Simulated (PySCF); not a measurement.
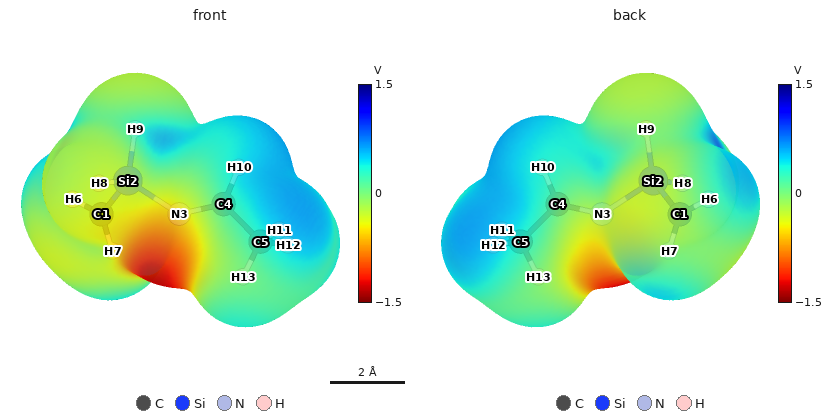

Figure 1: C$_{3}$H$_{8}$NSi (SMILES [CH2][SiH2]/N=C/C) (doublet). The electrostatic potential painted on the density surface at 0.001 e/bohr³, seen from the front and from behind; red is negative and blue positive.

Geometry: GFN2-xTB.

These are results of UKS B3LYP, pcH-1 on C H N Si, non-relativistic, mean-field spin-orbit, GIAO in PySCF, not measurements.

The calculation's input:

```
{"job": {"kind": "epr", "basis": "pcH-1"}, "charge": 0, "multiplicity": 2}
C      2.488850     0.878030     0.272271
Si     1.536968    -0.680890     0.027221
N     -0.101057    -0.202011     0.273740
C     -1.143418    -0.281209    -0.407388
C     -2.455153     0.226630     0.086220
H      3.528952     0.959193     0.011652
H      2.064234     1.752152     0.732288
H      1.738650    -1.685674     1.081783
H      1.872521    -1.286122    -1.274371
H     -1.175261    -0.726230    -1.413856
H     -3.179054    -0.587113     0.104819
H     -2.831582     0.988435    -0.595146
H     -2.349038     0.645293     1.083040
```

Launched as:

```sh
OMP_NUM_THREADS=1 python probes_run.py task.json out
```

Describe the electrostatic potential map.

The most negative region (about −1.3 V) lies over N3, the most positive (about +0.7 V) over Si2. N3 is a likely acceptor of a hydrogen bond.

The PySCF run behind this (13 atoms in its input) took 34 s on one thread of Arm Neoverse V1, with a peak memory of 0.79 GiB. The host was shared with other jobs, which can slow a run.
